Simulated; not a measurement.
# Metal on semiconductor: Si/CdCl2/Be, part 2 of 5

Is Si/CdCl2/Be a contact for electrons or for holes? The semiconductor is Si diamond(111), undoped, with its far face capped by hydrogen, and the metal is Be hcp(0001) sqrt3 x sqrt3, with CdCl2 1T layers between them (two layers in the relaxed core). After relaxation the nearest pair at the metal is Be–Cl at 3.29 Å, along the normal, too long for a bond. The common net has a side of 3.86 Å, which strains the semiconductor by -0.2 %, the layer between by +0.0 % and the metal by -1.4 %, against typed lattice constants near PBE's. The first steps treat the bulk crystals alone.

PBE+D3(BJ) DFT, plane waves, PAW files (the session's first sound run).

So far: Starting point; The strained electrode, electrode Si diamond(111), k-mesh 12×12×3.

**3. The strained electrode, electrode Be hcp(0001) sqrt3 x sqrt3, k-mesh 12×12×9**

System of this step: Be. The structure is hexagonal, space group P6_3/mmc (No. 194). Conventional cell: a = 2.229 Å, b = 2.229 Å, c = 3.605 Å, α = 90.00°, β = 90.00°, γ = 120.00°. Nearest to Be lie 12 Be at 2.21 to 2.23 Å.

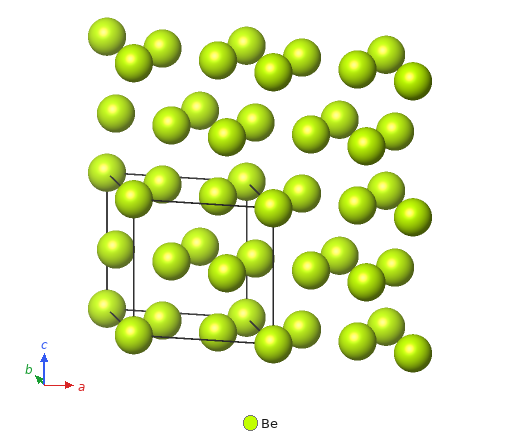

The cell of this step (beryllium green). 2×1×2 cells are drawn. Some periodic images of atoms are drawn too.

The electrode is held to the junction's net and relaxed along the normal; its spacing is used for the ideal lead layers.

Input file input.yaml:

```yaml
crystal:
  lattice:
    - [3.86, 0.0, 0.0]
    - [-1.93, 3.3428580586, 0.0]
    - [0.0, 0.0, 3.6047515373]
  atoms:
    - { symbol: Be, position: [0.66666667, 0.33333333, 0.0] }
    - { symbol: Be, position: [0.0, 0.0, 0.0] }
    - { symbol: Be, position: [0.33333333, 0.66666667, 0.0] }
    - { symbol: Be, position: [0.0, 0.66666667, 0.5] }
    - { symbol: Be, position: [0.33333333, 0.33333333, 0.5] }
    - { symbol: Be, position: [0.66666667, 0.0, 0.5] }
kpoints:
  mp_grid: { grid: [12, 12, 9] }
scf:
  occupations: { method: fermi_dirac, width: 0.1 }
  max_iter: 150
hamiltonian:
  xc: pbe
  dispersion: d3bj
relax:
  f_tol: 0.01
  max_steps: 40
  cell: { fix: [a, b, angles] }
```

The run is started by

```
$ dft run input.yaml --threads 4 --pin off --max-ram 16384MiB --backend cpu --events-out ev --progress --plain --runs-dir out
```

Numbers of over 12 decimals in the logs are rounded to 6 here.

The program printed:

```text
[...]
Crystal: 6 atoms, lattice volume = 46.514 Å³
Basis set: ecut = 420 eV, 901 PW (Γ), exchange–correlation on 54×54×50 points (8 copies of the dense FFT grid, shifted against one another)
Bands: 12, of which v1, the nominal top of the filled ones, is band 6 counted from 1 (5 counted from 0)
Symmetry: 72 space group operations
[...]
k-points: 95 of 1296
[...]
SCF iter   1: F=—  HF=-558.733185 eV  |F-HF|=—  |Δ(HF+E_count)|=         —  Δρ=1.51e-3  dr2=7.38e-4  ethr=1.77e-3  ⟨swp⟩=5.4  Hψ=6715  notcnv=0
[...]
SCF iter   6: F=-558.733097 eV  HF=-558.733097 eV  |F-HF|=2.27e-13  |Δ(HF+E_count)|=  1.66e-11  Δρ=2.66e-8  dr2=2.43e-13  ethr=1.00e-12  ⟨swp⟩=1.0  Hψ=2634  notcnv=0
SCF 1 converged in 6 iterations: F = -558.733097 eV  dr2 = 2.43e-13
[...]
relax step   1: F+E_penalty+E_count = -558.73309678 eV  Δ(F+E_penalty+E_count) = +0.000e0 eV  max|allowed force component| = 2.138e-16 eV/Å  Δτ_max = 0.0000 Å  P = -5.455 GPa  Ω = 46.514 Å³  fix = [a, b, alpha, beta, gamma]  reactions: a -2.200, b -2.200 GPa  (6 SCF iters, dr2 threshold 1.00e-7 eV, accepted)
Crystal: 6 atoms, lattice volume = 45.409 Å³
Basis set: ecut = 420 eV, 887 PW (Γ), exchange–correlation on 54×54×50 points (8 copies of the dense FFT grid, shifted against one another)
[...]
SCF iter   4: F=-558.784150 eV  HF=-558.784150 eV  |F-HF|=4.39e-10  |Δ(HF+E_count)|=   2.17e-8  Δρ=2.34e-6  dr2=1.01e-9  ethr=5.74e-10  ⟨swp⟩=2.0  Hψ=3243  notcnv=0
SCF 2 converged in 4 iterations: F = -558.784150 eV  dr2 = 1.01e-9
[...]
relax step   2: F+E_penalty+E_count = -558.78415023 eV  Δ(F+E_penalty+E_count) = -5.105e-2 eV  max|allowed force component| = 2.210e-16 eV/Å  Δτ_max = 0.0000 Å  P = -2.368 GPa  Ω = 45.409 Å³  energy of the carried Pulay correction = +3.084e-4 eV  fix = [a, b, alpha, beta, gamma]  reactions: a -2.259, b -2.259 GPa  (4 SCF iters, dr2 threshold 6.00e-7 eV, accepted)
Crystal: 6 atoms, lattice volume = 45.105 Å³
[...]
SCF iter   3: F=-558.786540 eV  HF=-558.786540 eV  |F-HF|=5.71e-11  |Δ(HF+E_count)|=   6.75e-6  Δρ=5.63e-6  dr2=5.39e-9  ethr=5.00e-9  ⟨swp⟩=3.0  Hψ=3799  notcnv=0
SCF 3 converged in 3 iterations: F = -558.786540 eV  dr2 = 5.39e-9
[...]
relax step   3: F+E_penalty+E_count = -558.78653983 eV  Δ(F+E_penalty+E_count) = -2.390e-3 eV  max|allowed force component| = 1.768e-16 eV/Å  Δτ_max = 0.0000 Å  P = -1.426 GPa  Ω = 45.105 Å³  energy of the carried Pulay correction = +3.950e-4 eV  fix = [a, b, alpha, beta, gamma]  reactions: a -2.226, b -2.226 GPa  (3 SCF iters, dr2 threshold 6.00e-7 eV, accepted)
[...]
relax step   4: F+E_penalty+E_count = -558.78654469 eV  Δ(F+E_penalty+E_count) = -4.866e-6 eV  max|allowed force component| = 1.717e-16 eV/Å  Δτ_max = 0.0000 Å  P = -1.486 GPa  Ω = 45.124 Å³  energy of the carried Pulay correction = +3.895e-4 eV  fix = [a, b, alpha, beta, gamma]  reactions: a -2.228, b -2.228 GPa  (2 SCF iters, dr2 threshold 7.60e-8 eV, accepted)
Basis set: ecut = 420 eV, 887 PW (Γ), exchange–correlation on 54×54×48 points (8 copies of the dense FFT grid, shifted against one another)
[...]
SCF iter   4: F=-558.786261 eV  HF=-558.786261 eV  |F-HF|=7.05e-12  |Δ(HF+E_count)|=   1.18e-9  Δρ=2.44e-7  dr2=9.93e-12  ethr=1.00e-12  ⟨swp⟩=4.0  Hψ=3129  notcnv=0
SCF 5 converged in 4 iterations: F = -558.786261 eV  dr2 = 9.93e-12
relax step   5: F+E_penalty+E_count = -558.78626094 eV  Δ(F+E_penalty+E_count) = +2.838e-4 eV  max|allowed force component| = 1.604e-16 eV/Å  Δτ_max = 0.0000 Å  P = -1.499 GPa  Ω = 45.124 Å³  fix = [a, b, alpha, beta, gamma]  reactions: a -2.235, b -2.235 GPa  stress off target by 2.55e-2 GPa on what of the cell is left free  SCF on the basis re-selected at this cell (its energy is not comparable with the rows above)  (4 SCF iters)
[...]
SCF converged after 4 iterations
Free energy (F): -558.786261 eV
[...]
Internal energy: -558.773724 eV  (E = F + TS)
E sigma→0 (E₀):  -558.779992 eV
Entropy (-TS):   -0.012537 eV (-2.090 meV/atom)
Fermi energy:    8.625473 eV
[...]
--- Stress (GPa, compression-positive) ---
       -2.235470      -0.000000      -0.000000
       -0.000000      -2.235470       0.000000
       -0.000000       0.000000      -0.025509
  P = ⅓ Tr σ = -1.4988 GPa (-14.988 kbar)
--- Relaxed structure (4 steps of the walk, 4 accepted, 1 SCFs on fresh bases) ---
[...]
cell:  # Å, volume = 45.1242 Å³
    - [3.860000, 0, 0]
    - [-1.930000, 3.342858, 0]
    - [0, 0, 3.497068]
  atoms:
    - { symbol: Be, position: [0.666667, 0.333333, 0] }
    - { symbol: Be, position: [0, 0, 0] }
    - { symbol: Be, position: [0.333333, 0.666667, 0] }
    - { symbol: Be, position: [5.551115123125783e-17, 0.666667, 0.5] }
    - { symbol: Be, position: [0.333333, 0.333333, 0.5] }
    - { symbol: Be, position: [0.666667, 0, 0.5] }
```

Elapsed: 3.2 s, on 4 threads of Arm Neoverse V2, shared host; peak memory 0.34 GiB; 12 s of CPU time.

The steps of the relaxation:

```
step  energy less that of the first step (eV)  largest force component (eV/Å)  pressure (GPa)  volume (Å³)
   1                                   0.0000                          0.0000           -5.45        46.51
   2                                  -0.0511                          0.0000           -2.37        45.41
   3                                  -0.0534                          0.0000           -1.43        45.10
   4                                  -0.0534                          0.0000           -1.49        45.12
  5*                                  -0.0532                          0.0000           -1.50        45.12
```

Relaxation steps marked * repeat the geometry before them on a plane-wave basis chosen anew for their cell, so energy and pressure can jump there.

The run keeps the 72 symmetry operations that it works with, so distortions that break them were not tested.

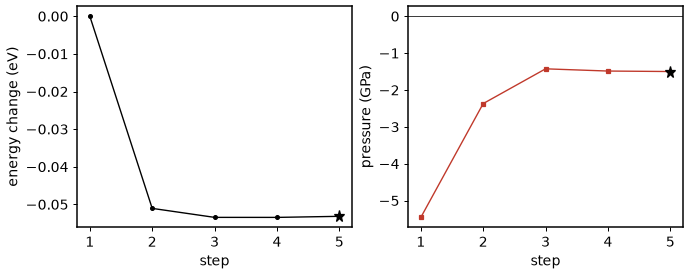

Energy and pressure along the relaxation. Stars mark steps on a basis chosen anew.

```
     cell as run  before  after  change
           a (Å)   3.860  3.860  -0.0 %
           b (Å)   3.860  3.860  -0.0 %
           c (Å)   3.605  3.497  -3.0 %
volume (Å³/atom)    7.75   7.52  -3.0 %
```

The relaxed structure:

```xyz
6
Lattice="3.8600 0.0000 0.0000 -1.9300 3.3429 0.0000 0.0000 0.0000 3.4971" Properties=species:S:1:pos:R:3 pbc="T T T"
Be    1.9300    1.1143    0.0000
Be    0.0000    0.0000    0.0000
Be    0.0000    2.2286    0.0000
Be   -1.2867    2.2286    1.7485
Be    0.6433    1.1143    1.7485
Be    2.5733    0.0000    1.7485
```

This step gave:

- free energy: -558.7863 eV
- Fermi energy: 8.625 eV
- pressure: -1.499 GPa

The cell shrank by 3.0 % in volume.

(Part 2 of 5 ends here.)

[Logs are printed without paths, hosts, clocks, repeated set-up lines and the standing remarks that a program may print on its own settings, such as how far it seeks lower states.]

[Hosts, paths, dates, database ids (printed as entryN), source tags and the programs' standing remarks are cut or masked in the printed files.]
